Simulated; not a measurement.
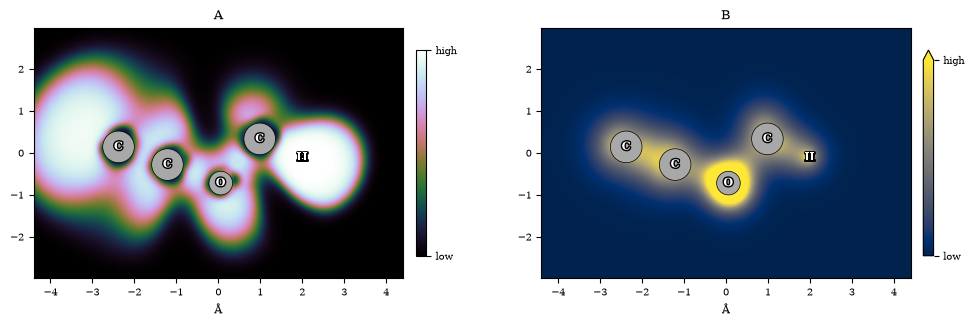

C$_{3}$H$_{3}$O (charge −1): 2 fields on the plane of atoms O4, C1 and H6, with unlabelled colour scales. Grey discs cover the atomic cores.

Geometry: PBE0-D4/def2-TZVPD.

The calculation used an electronic-structure code, RKS PBE0-D4/def2-TZVPPD.

Question: Which field does each panel show? The fields are: electron density and electron localisation function.

Answer: Panel A: electron localisation function. Panel B: electron density. From the grid: C–C (1.24 Å): the density is about 2.6 e/Å³ at the midpoint; the ELF peaks at about 0.85 between the atoms: a short, multiple covalent bond. C–O (1.34 Å): ρ is about 2.4 e/Å³ halfway, with its minimum of 2 e/Å³ about 0.5 Å from C; the ELF peaks at about 0.90 between the atoms (a polar covalent bond).

The PBE0-D4/def2-TZVPPD run behind this (7 atoms in its input) took 2.9 s of wall time on 2 threads of Arm Neoverse V1. The host was shared, and the program was a development build.
